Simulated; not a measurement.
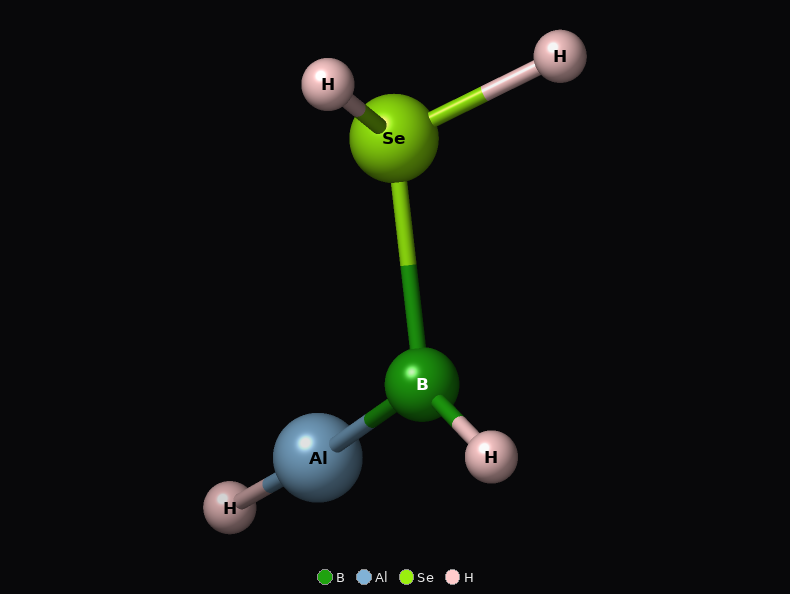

Computed geometry: PBE0-D4/def2-TZVP optimisation. No frequency run is at hand to confirm it as a minimum. Method: RKS PBE0-D4/def2-TZVP.

Estimate the dipole moment.

Answer. 1.52 D.

Give the dispersion correction at this level.

Answer. −12.2 kJ/mol.

Timing: the PBE0-D4/def2-TZVP run behind this (7 atoms in its input) took 25 s (wall time) on 2 threads of Intel Xeon 6975P-C. The host was shared with other jobs. The program was a development build.
